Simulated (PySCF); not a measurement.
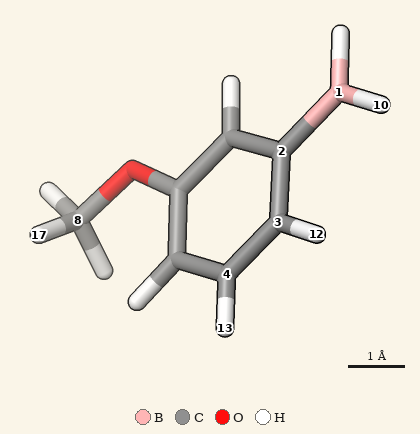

Figure 1. The input geometry (stick view, seen at a tilt; atoms are numbered from 1 in the order of the input). Bond lengths as drawn: B–C 1.55 Å, B–H 1.17 Å, C–C 1.38 to 1.40 Å, C–H 1.08 to 1.10 Å and C–O 1.36 to 1.41 Å.

**Run report: C$_{7}$H$_{9}$BO, spin–spin coupling calculation**

C$_{7}$H$_{9}$BO, computed with OLYP/6-31G indirect spin-spin coupling, non-relativistic, gas phase (PySCF 2.14.0).

The geometry comes from this level: GFN2-xTB. It belongs to a series of runs on one base structure; here: OLYP/6-31G; level_shift 0.3. Figures and captions count atoms from 1; the log counts them from 0 in places.

Log
```
final grid: 149224 points
cycle   1  E = -371.8839280297  dE =  1.157e+00  |g| = 5.809e-01  |ddm| = 4.178e+00
cycle   2  E = -371.8962634713  dE = -1.234e-02  |g| = 6.316e-01  |ddm| = 1.333e+00
cycle   3  E = -371.9633260382  dE = -6.706e-02  |g| = 1.566e-01  |ddm| = 3.748e-01
cycle   4  E = -371.9684344000  dE = -5.108e-03  |g| = 4.696e-02  |ddm| = 1.824e-01
cycle   5  E = -371.9689221265  dE = -4.877e-04  |g| = 5.809e-03  |ddm| = 6.172e-02
cycle   6  E = -371.9689358346  dE = -1.371e-05  |g| = 3.124e-03  |ddm| = 1.417e-02
cycle   7  E = -371.9689389155  dE = -3.081e-06  |g| = 1.039e-03  |ddm| = 6.007e-03
cycle   8  E = -371.9689393090  dE = -3.935e-07  |g| = 3.890e-04  |ddm| = 1.854e-03
cycle   9  E = -371.9689393901  dE = -8.105e-08  |g| = 1.383e-04  |ddm| = 8.451e-04
cycle  10  E = -371.9689394094  dE = -1.930e-08  |g| = 6.673e-05  |ddm| = 4.092e-04
cycle  11  E = -371.9689394153  dE = -5.943e-09  |g| = 4.427e-05  |ddm| = 1.830e-04
cycle  12  E = -371.9689394174  dE = -2.113e-09  |g| = 2.582e-05  |ddm| = 9.989e-05
cycle  13  E = -371.9689394182  dE = -7.569e-10  |g| = 1.523e-05  |ddm| = 5.605e-05
level shift removed, Fock matrix diagonalised once more
converged SCF energy = -371.9689394182

Indirect spin-spin couplings (Hz)
  i      j    bonds     total        FC       PSO       DSO        SD
  0 B    1 C    1     76.582    77.923    -1.726     0.228     0.157
  0 B    2 C    2      5.497     4.959     0.274    -0.018     0.282
  0 B    3 C    3      4.389     4.473     0.052    -0.089    -0.047
  0 B    4 C    4      0.901     0.678     0.065    -0.078     0.236
  0 B    5 C    3      5.200     5.247     0.062    -0.065    -0.044
  0 B    6 O    4     -0.175    -0.269     0.015     0.029     0.050
  0 B    8 C    2      6.356     5.805     0.269    -0.010     0.292
  0 B    9 H    1    142.300   143.084    -1.752     0.563     0.404
  0 B   10 H    1    142.398   143.180    -1.757     0.566     0.409
  0 B   11 H    3      4.304     4.344    -0.068     0.028     0.000
  0 B   12 H    4      0.302     0.559     0.127    -0.379    -0.005
  0 B   13 H    5     -0.644    -0.421     0.153    -0.391     0.015
  0 B   15 H    6     -0.210    -0.071     0.071    -0.210     0.000
  0 B   16 H    6     -0.209    -0.070     0.071    -0.210     0.000
  0 B   17 H    3      4.816     4.834    -0.071     0.054    -0.001
  1 C    9 H    2      0.018     0.518    -0.470    -0.031         -
  1 C   10 H    2     -0.166     0.336    -0.472    -0.030         -
  1 C   11 H    2      0.992     2.162    -0.944    -0.226         -
  1 C   12 H    3      5.974     6.382     0.049    -0.458         -
  1 C   13 H    4     -1.046    -0.792     0.133    -0.387         -
  1 C   15 H    5     -0.313    -0.167     0.043    -0.190         -
  1 C   16 H    5     -0.312    -0.166     0.043    -0.189         -
  1 C   17 H    2     -0.600     0.623    -1.010    -0.214         -
  2 C    9 H    3      4.364     4.271     0.010     0.083         -
  2 C   10 H    3      5.779     5.928     0.149    -0.297         -
  2 C   11 H    1    156.492   155.316     0.151     1.025         -
  2 C   12 H    2     -2.816    -1.493    -1.006    -0.317         -
  2 C   13 H    3      5.839     6.228     0.074    -0.463         -
  2 C   15 H    6      0.448     0.575     0.035    -0.162         -
  2 C   16 H    6      0.447     0.574     0.035    -0.162         -
  2 C   17 H    3      6.318     6.742     0.040    -0.464         -
  3 C    9 H    4      0.230     0.330     0.093    -0.193         -
  3 C   10 H    4      1.581     1.755     0.086    -0.259         -
  3 C   11 H    2     -1.068     0.202    -0.967    -0.303         -
  3 C   12 H    1    153.123   151.759     0.354     1.010         -
  3 C   13 H    2     -4.272    -3.096    -0.928    -0.247         -
  3 C   14 H    5     -0.287    -0.093     0.098    -0.291         -
  3 C   15 H    5     -0.414    -0.355     0.043    -0.101         -
  3 C   16 H    5     -0.413    -0.356     0.043    -0.100         -
  3 C   17 H    4     -1.482    -1.250     0.185    -0.417         -
  4 C    9 H    5     -0.727    -0.575     0.056    -0.208         -
  4 C   10 H    5     -0.648    -0.505     0.068    -0.211         -
  4 C   11 H    3      7.198     7.578     0.086    -0.466         -
  4 C   12 H    2     -1.444    -0.289    -0.894    -0.261         -
  4 C   13 H    1    152.537   150.980     0.410     1.146         -
  4 C   14 H    4     -0.267     0.037     0.030    -0.333         -
  4 C   15 H    4      0.772     0.697    -0.170     0.245         -
  4 C   16 H    4      0.775     0.699    -0.170     0.245         -
  4 C   17 H    3      3.327     3.609     0.187    -0.469         -
  5 C    9 H    4      2.189     2.312     0.081    -0.204         -
  5 C   10 H    4      0.365     0.409     0.089    -0.132         -
  5 C   11 H    4     -2.090    -1.917     0.172    -0.345         -
  5 C   12 H    3      7.171     7.486     0.082    -0.397         -
  5 C   13 H    2     -4.918    -3.883    -0.914    -0.122         -
  5 C   14 H    3     10.318    10.823     0.021    -0.526         -
  5 C   15 H    3      1.139     1.316    -0.205     0.029         -
  5 C   16 H    3      1.157     1.332    -0.205     0.030         -
  5 C   17 H    2     -5.893    -4.885    -0.922    -0.085         -
  6 O    9 H    5     -0.393    -0.456    -0.036     0.099         -
  6 O   13 H    3     -1.055    -1.350     0.288     0.008         -
  6 O   14 H    2    -14.514   -13.995    -0.562     0.043         -
  6 O   15 H    2     -1.785    -1.310    -0.567     0.092         -
  6 O   16 H    2     -1.782    -1.307    -0.567     0.092         -
  6 O   17 H    3     -2.112    -2.172     0.173    -0.114         -
  7 C   12 H    5     -0.184    -0.074     0.066    -0.176         -
  7 C   13 H    4      0.574     0.344    -0.128     0.358         -
  7 C   14 H    1    152.627   151.445     0.362     0.820         -
  7 C   15 H    1    148.366   147.127     0.368     0.871         -
  7 C   16 H    1    148.353   147.113     0.368     0.871         -
  7 C   17 H    4     -0.431    -0.204     0.093    -0.320         -
  8 C    9 H    3      6.178     6.321     0.140    -0.283         -
  8 C   10 H    3      4.325     4.211     0.004     0.111         -
  8 C   11 H    3      6.241     6.658     0.046    -0.462         -
  8 C   12 H    4     -2.316    -2.036     0.128    -0.408         -
  8 C   13 H    3      3.572     3.856     0.181    -0.465         -
  8 C   14 H    4     -0.688    -0.461     0.077    -0.303         -
  8 C   15 H    4     -0.448    -0.255     0.064    -0.257         -
  8 C   16 H    4     -0.450    -0.258     0.063    -0.256         -
  8 C   17 H    1    158.786   157.567     0.088     1.131         -
  9 H   10 H    2     -1.865    -0.322     0.402    -1.944         -
  9 H   11 H    4      1.009     0.309    -0.487     1.187         -
  9 H   12 H    5     -0.555    -0.127     0.295    -0.723         -
  9 H   13 H    6     -0.298     0.307     0.365    -0.970         -
  9 H   14 H    7     -0.387     0.018     0.232    -0.638         -
  9 H   15 H    7     -0.346     0.012     0.218    -0.576         -
  9 H   16 H    7     -0.346     0.012     0.217    -0.575         -
 10 H   11 H    4     -0.200     0.505     0.395    -1.100         -
 10 H   12 H    5     -0.427     0.258     0.417    -1.102         -
 10 H   13 H    6     -0.323     0.300     0.382    -1.006         -
 10 H   14 H    7     -0.296     0.001     0.160    -0.456         -
 10 H   15 H    7     -0.323     0.020     0.200    -0.543         -
 10 H   16 H    7     -0.322     0.020     0.200    -0.542         -
 10 H   17 H    4      1.023     0.255    -0.521     1.290         -
 11 H   12 H    3      8.149     8.542    -0.095    -0.299         -
 11 H   13 H    4     -0.516     0.617     0.591    -1.724         -
 11 H   14 H    7     -0.622     0.013     0.362    -0.997         -
 11 H   15 H    7     -0.778    -0.264     0.297    -0.810         -
 11 H   16 H    7     -0.777    -0.264     0.296    -0.809         -
 11 H   17 H    4     -0.209     0.970     0.658    -1.837         -
 12 H   13 H    3      9.214     9.462    -0.156    -0.093         -
 12 H   14 H    6     -0.483     0.160     0.382    -1.025         -
 12 H   17 H    5     -0.486     0.667     0.667    -1.820         -
 13 H   14 H    5     -1.114    -0.362     0.398    -1.150         -
 13 H   15 H    5      0.361    -0.895    -0.855     2.111         -
 13 H   16 H    5      0.355    -0.899    -0.854     2.109         -
 13 H   17 H    4      1.698     2.926     0.683    -1.912         -
 14 H   15 H    2    -17.226   -15.797     0.930    -2.359         -
 14 H   16 H    2    -17.244   -15.815     0.929    -2.358         -
 14 H   17 H    5     -0.416     0.118     0.199    -0.734         -
 15 H   16 H    2    -13.694   -12.433     0.940    -2.201         -
 15 H   17 H    5     -0.809    -0.048     0.361    -1.122         -
 16 H   17 H    5     -0.807    -0.047     0.360    -1.120         -
```

This output came from the following input.

The input
```
{"job": {"kind": "j", "xc": "OLYP", "basis": "6-31G", "scf": {"level_shift": 0.3}}, "charge": 0, "multiplicity": 1}
B     -3.045625    -1.139659    -0.189311
C     -1.719918    -0.347131    -0.150036
C     -1.684237     1.040869    -0.362622
C     -0.495174     1.737339    -0.324695
C      0.703806     1.085159    -0.073983
C      0.703206    -0.289168     0.140732
O      1.813104    -1.040277     0.395628
C      3.062564    -0.398351     0.452866
C     -0.503099    -0.984808     0.099903
H     -4.053892    -0.585548    -0.398684
H     -3.043587    -2.294708    -0.009818
H     -2.606276     1.567353    -0.558876
H     -0.485260     2.805416    -0.490845
H      1.619231     1.656310    -0.049577
H      3.787066    -1.182623     0.666336
H      3.316724     0.076686    -0.500539
H      3.095967     0.349578     1.252055
H     -0.473360    -2.050119     0.269813
```

The first line tells a small driver script what to run in PySCF; the rest is the geometry in Å.

Run as:
```bash
OMP_NUM_THREADS=1 python <driver script> task.json out
```

Key numbers

```tsv
quantity	value
outcome	converged
total energy	−371.968939 hartree
HOMO	−5.17 eV
LUMO	−2.21 eV
dipole moment	3.23 D
hardware	1 CPU thread, shared host
wall time	22 s
peak memory	0.5 GiB
```

Notes

Settings noted for this run: OLYP/6-31G; level_shift 0.3.

Hardware: one thread of Intel Xeon Platinum 8488C. The machine was shared with other jobs.
